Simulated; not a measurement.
CH6O2Si (SMILES OC[SiH2]O)

The calculation's input:

```
crystal:
  periodic: [false, false, false]
  atoms:
    - {symbol: O, position_ang: [-1.443887, 1.148124, 0.182561]}
    - {symbol: C, position_ang: [-0.242975, 0.717202, 0.811168]}
    - {symbol: Si, position_ang: [0.375364, -0.872979, 0.019459]}
    - {symbol: O, position_ang: [0.330473, -0.654715, -1.623279]}
    - {symbol: H, position_ang: [-1.326022, 1.070196, -0.769250]}
    - {symbol: H, position_ang: [-0.473717, 0.557312, 1.868885]}
    - {symbol: H, position_ang: [0.529092, 1.501538, 0.777983]}
    - {symbol: H, position_ang: [1.758485, -1.195102, 0.475526]}
    - {symbol: H, position_ang: [-0.545487, -1.997227, 0.309958]}
    - {symbol: H, position_ang: [1.121772, -0.325550, -2.050113]}
basis:
  gaussian: {orbitals: def2-TZVPP}
hamiltonian: {xc: pbe0, dispersion: d4}
output: {orbitals: {seedname: orbitals}}
```

Command:

```sh
dft run in.yaml --threads 2 --pin off --events-out ev --progress --plain --max-ram 4352MiB
```

Geometry: PBE0-D4/def2-TZVP.

All numbers below come from RKS PBE0-D4/def2-TZVPP.

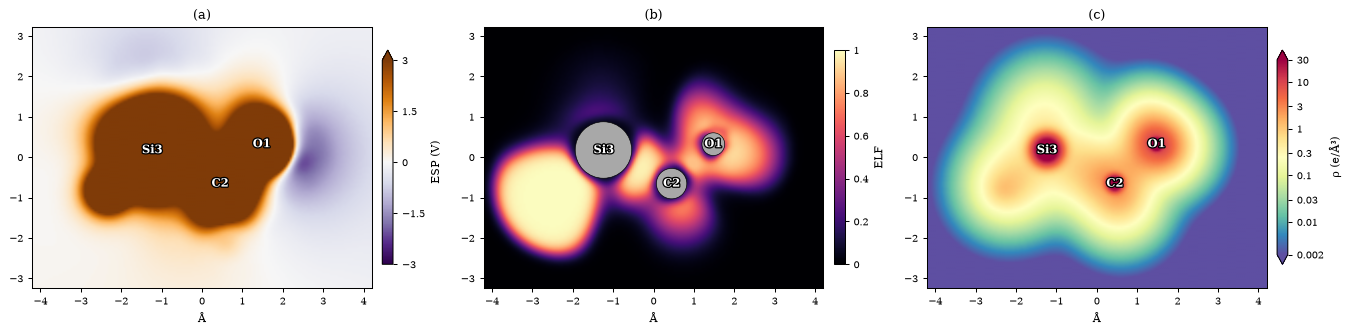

Figure 1. (a) molecular electrostatic potential; (b) electron localisation function; (c) total electron density on the plane of atoms O1, C2 and Si3. Grey discs cover the atomic cores in the ELF map.

> What do the fields say about this system?

- The plane passes through O, C and Si nuclei.
- C–O (1.42 Å): ρ at the midpoint is about 2 e/Å³, with its minimum of 1.7 e/Å³ about 0.5 Å from C; the ELF peaks at about 0.85 between the atoms, as expected for a polar covalent bond.
- C–Si (1.88 Å): ρ is about 1 e/Å³ halfway; the ELF peaks at about 1 between the atoms: a covalent bond.
- The ELF also peaks beside O1, away from the bonds: lone-pair regions.
- In this plane, outside the dense part of the molecule, the potential is most negative (−2.1 V) near O1.

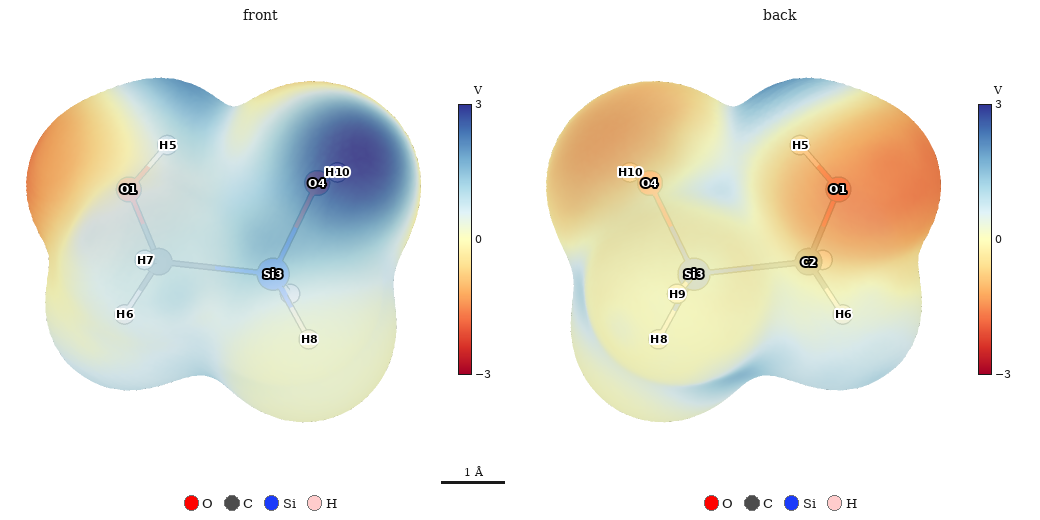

Figure 2. The molecular electrostatic potential painted on the density surface at 0.002 e/bohr³, seen from the front and from behind; the colour scale runs from red (negative) to blue (positive).

> Where is the surface potential most negative and most positive?

The most negative region (about −1.6 V) lies over O1, the most positive (about +2.8 V) over H10. O1 is a likely acceptor of a hydrogen bond.

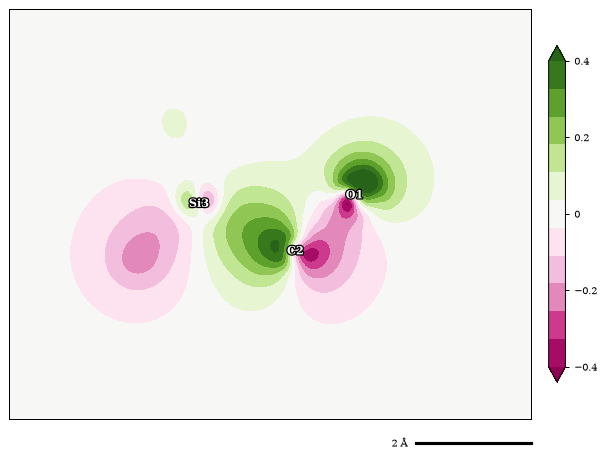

Figure 3. The HOMO−1 on the plane of atoms O1, C2 and Si3 (values in Å⁻³ᐟ²; the overall sign is arbitrary).

> Describe this orbital and give its energy.

It lies mainly on O1 (about 35 %), C2 (about 20 %), O4 (about 10 %), Si3 (about 10 %) and H6 (about 10 %). Its energy is −8.87 eV.

The PBE0-D4/def2-TZVPP single point behind this (10 atoms in its input) needed 3.9 s of wall time on 2 threads of Arm Neoverse V1. The host was shared, so the time is rough. The program was a development build.
